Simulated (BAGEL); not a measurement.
**C2H5BO (SMILES BOC=C): RI-MP2/def2-SVP (density fitting with qzvpp-jkfit)**

What is the energy change on altering one bond length of C2H5BO at RI-MP2/def2-SVP (density fitting with qzvpp-jkfit)? 

Program for the calculation: BAGEL 1.2.2.

3 further runs of the same task are left out: 3 set aside as unsound or not needed.

## 1. The structure to begin with

C2H5BO: 9 atoms, total charge 0, spin state singlet. SMILES: `BOC=C`. The shape is that of a PBE0-D4/def2-TZVP optimisation. This is one conformer, not always the lowest.

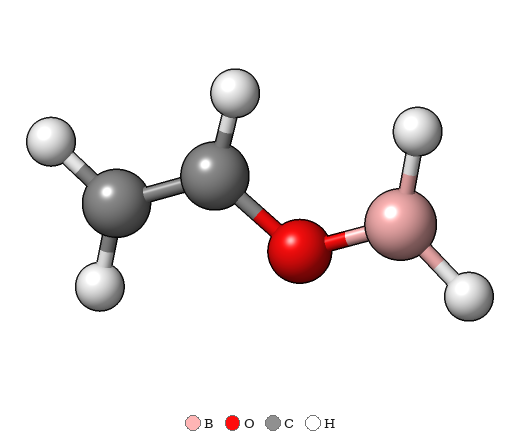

The structure, seen from a chosen angle (boron pink, oxygen red, carbon grey, hydrogen white).

## 2. A single-point energy at RI-MP2/def2-SVP (density fitting with qzvpp-jkfit)

input.json

```json
{ "bagel": [

{
  "title": "molecule",
  "basis": "svp",
  "df_basis": "qzvpp-jkfit",
  "angstrom": true,
  "geometry": [
    { "atom": "B", "xyz": [      -0.224500,       1.789200,      -0.267000 ] },
    { "atom": "O", "xyz": [       0.096200,       0.521900,      -0.603800 ] },
    { "atom": "C", "xyz": [       0.011700,      -0.509900,       0.286900 ] },
    { "atom": "C", "xyz": [       0.329600,      -1.745100,      -0.055400 ] },
    { "atom": "H", "xyz": [      -0.114900,       2.614700,      -1.121900 ] },
    { "atom": "H", "xyz": [      -0.597500,       2.033600,       0.847700 ] },
    { "atom": "H", "xyz": [      -0.332700,      -0.228700,       1.279200 ] },
    { "atom": "H", "xyz": [       0.251800,      -2.540000,       0.672900 ] },
    { "atom": "H", "xyz": [       0.668900,      -1.981800,      -1.055800 ] }
  ]
},

{
  "title": "hf"
},

{
  "title": "mp2",
  "ncore": 4
}

]}
```

Command:

```console
BAGEL_NUM_THREADS=1 BAGEL input.json > input.out
```

What it wrote:

```text
* using 1 threads per process

  ===============================================================
  ===============================================================

  *** Geometry ***

  { "atom" : "B", "xyz" : [     -0.424244,      3.381098,     -0.504557 ] },
  { "atom" : "O", "xyz" : [      0.181792,      0.986248,     -1.141017 ] },
  { "atom" : "C", "xyz" : [      0.022110,     -0.963571,      0.542162 ] },
  { "atom" : "C", "xyz" : [      0.622854,     -3.297761,     -0.104691 ] },
  { "atom" : "H", "xyz" : [     -0.217130,      4.941067,     -2.120084 ] },
  { "atom" : "H", "xyz" : [     -1.129111,      3.842947,      1.601921 ] },
  { "atom" : "H", "xyz" : [     -0.628712,     -0.432180,      2.417338 ] },
  { "atom" : "H", "xyz" : [      0.475833,     -4.799904,      1.271597 ] },
  { "atom" : "H", "xyz" : [      1.264038,     -3.745059,     -1.995173 ] },

  Number of auxiliary basis functions:      392

  Since a DF basis is specified, we compute 2- and 3-index integrals:
    o Being stored without compression. Storage requirement is 0.021 GB

  Number of basis functions:       81
  Number of electrons      :       30

    * METHOD: MOLECULE                             0.15

  *** RHF ***

  === Nuclear Repulsion ===
   104.8523411663

      * DIIS with orbital gradients will be used.

  === RHF iteration (svp) ===
      0       -177.91495979          0.01649370           0.03
      1       -178.02643888          0.00951804           0.03
      2       -178.06034809          0.00189914           0.03
      3       -178.06223688          0.00053096           0.03
      4       -178.06238387          0.00013767           0.03
      5       -178.06239432          0.00004036           0.03
      6       -178.06239631          0.00002466           0.03
      7       -178.06239685          0.00000550           0.03
      8       -178.06239688          0.00000173           0.03
      9       -178.06239688          0.00000085           0.03
     10       -178.06239688          0.00000033           0.03
     11       -178.06239688          0.00000010           0.03
     12       -178.06239688          0.00000003           0.03
     13       -178.06239688          0.00000001           0.03
     14       -178.06239688          0.00000000           0.03
    * SCF iteration converged.

    * Permanent dipole moment:
           (    0.100954,     0.170952,    -0.440528) a.u.

    * METHOD: HF                                   0.59

  *** RHF ***

  === Nuclear Repulsion ===
   104.8523411663

      * DIIS with orbital gradients will be used.

  === RHF iteration (svp) ===
      0       -178.06239688          0.00000000           0.03
    * SCF iteration converged.

    * Permanent dipole moment:
           (    0.100954,     0.170952,    -0.440528) a.u.

  === DF-MP2 calculation ===

    * freezing 4 orbitals
    * 3-index integral transformation done
    * assembly done

      MP2 correlation energy:   -0.5318948576      0.03

      MP2 total energy:       -178.5942917395

    * METHOD: MP2                                  0.10

  ===============================================================
```

Run time: 0.97 s. Hardware: 1 thread of Arm Neoverse V1, shared host; peak memory 0.092 GiB.

## 3. The distorted shape at the same level

input.json

```json
{ "bagel": [

{
  "title": "molecule",
  "basis": "svp",
  "df_basis": "qzvpp-jkfit",
  "angstrom": true,
  "geometry": [
    { "atom": "B", "xyz": [      -0.319879,       2.159795,      -0.164300 ] },
    { "atom": "O", "xyz": [       0.000821,       0.892495,      -0.501100 ] },
    { "atom": "C", "xyz": [      -0.083679,      -0.139305,       0.389600 ] },
    { "atom": "C", "xyz": [       0.329600,      -1.745100,      -0.055400 ] },
    { "atom": "H", "xyz": [      -0.210279,       2.985295,      -1.019200 ] },
    { "atom": "H", "xyz": [      -0.692879,       2.404195,       0.950400 ] },
    { "atom": "H", "xyz": [      -0.428079,       0.141895,       1.381900 ] },
    { "atom": "H", "xyz": [       0.251800,      -2.540000,       0.672900 ] },
    { "atom": "H", "xyz": [       0.668900,      -1.981800,      -1.055800 ] }
  ]
},

{
  "title": "hf"
},

{
  "title": "mp2",
  "ncore": 4
}

]}
```

Command:

```console
BAGEL_NUM_THREADS=1 BAGEL input.json > input.out
```

What it wrote:

```text
* using 1 threads per process

  ===============================================================
  ===============================================================

  *** Geometry ***

  { "atom" : "B", "xyz" : [     -0.604484,      4.081421,     -0.310482 ] },
  { "atom" : "O", "xyz" : [      0.001551,      1.686571,     -0.946942 ] },
  { "atom" : "C", "xyz" : [     -0.158130,     -0.263248,      0.736237 ] },
  { "atom" : "C", "xyz" : [      0.622854,     -3.297761,     -0.104691 ] },
  { "atom" : "H", "xyz" : [     -0.397370,      5.641390,     -1.926009 ] },
  { "atom" : "H", "xyz" : [     -1.309352,      4.543270,      1.795996 ] },
  { "atom" : "H", "xyz" : [     -0.808952,      0.268143,      2.611413 ] },
  { "atom" : "H", "xyz" : [      0.475833,     -4.799904,      1.271597 ] },
  { "atom" : "H", "xyz" : [      1.264038,     -3.745059,     -1.995173 ] },

  Number of auxiliary basis functions:      392

  Since a DF basis is specified, we compute 2- and 3-index integrals:
    o Being stored without compression. Storage requirement is 0.021 GB

  Number of basis functions:       81
  Number of electrons      :       30

    * METHOD: MOLECULE                             0.15

  *** RHF ***

  === Nuclear Repulsion ===
    98.3959583095

      * DIIS with orbital gradients will be used.

  === RHF iteration (svp) ===
      0       -177.79642597          0.01678077           0.03
      1       -177.89888425          0.01125835           0.03
      2       -177.94730578          0.00192658           0.03
      3       -177.94942945          0.00087388           0.03
      4       -177.94975080          0.00014721           0.03
      5       -177.94977620          0.00009838           0.03
      6       -177.94978452          0.00005003           0.03
      7       -177.94978935          0.00002325           0.03
      8       -177.94979055          0.00000718           0.03
      9       -177.94979061          0.00000544           0.03
     10       -177.94979065          0.00000115           0.03
     11       -177.94979065          0.00000053           0.03
     12       -177.94979065          0.00000018           0.03
     13       -177.94979065          0.00000005           0.03
     14       -177.94979065          0.00000002           0.03
     15       -177.94979065          0.00000001           0.03
    * SCF iteration converged.

    * Permanent dipole moment:
           (    0.148050,    -0.082782,    -0.449793) a.u.

    * METHOD: HF                                   0.62

  *** RHF ***

  === Nuclear Repulsion ===
    98.3959583095

      * DIIS with orbital gradients will be used.

  === RHF iteration (svp) ===
      0       -177.94979065          0.00000001           0.03
    * SCF iteration converged.

    * Permanent dipole moment:
           (    0.148051,    -0.082783,    -0.449794) a.u.

  === DF-MP2 calculation ===

    * freezing 4 orbitals
    * 3-index integral transformation done
    * assembly done

      MP2 correlation energy:   -0.5589507319      0.03

      MP2 total energy:       -178.5087413847

    * METHOD: MP2                                  0.10

  ===============================================================
```

Wall time 1 s (1 thread of Arm Neoverse V1, shared host); peak memory 0.092 GiB.

## 4. Summary of results

Level: RI-MP2/def2-SVP (density fitting with qzvpp-jkfit), 4 core orbitals frozen.

| quantity | value |
| --- | --- |
| first shape: total energy | -178.59429 Eh |
| first shape: correlation energy (4 core orbitals frozen) | -531.9 mEh |
| distorted shape: total energy | -178.50874 Eh |
| distorted shape: correlation energy (4 core orbitals frozen) | -559.0 mEh |
| energy change with the C3–C4 bond stretched from 1.321 to 1.717 Å | 2.328 eV |

With the C3–C4 bond stretched from 1.321 to 1.717 Å the energy rises by 2.33 eV (225 kJ/mol). The first shape isn't relaxed at this level, so the change isn't measured from a minimum.
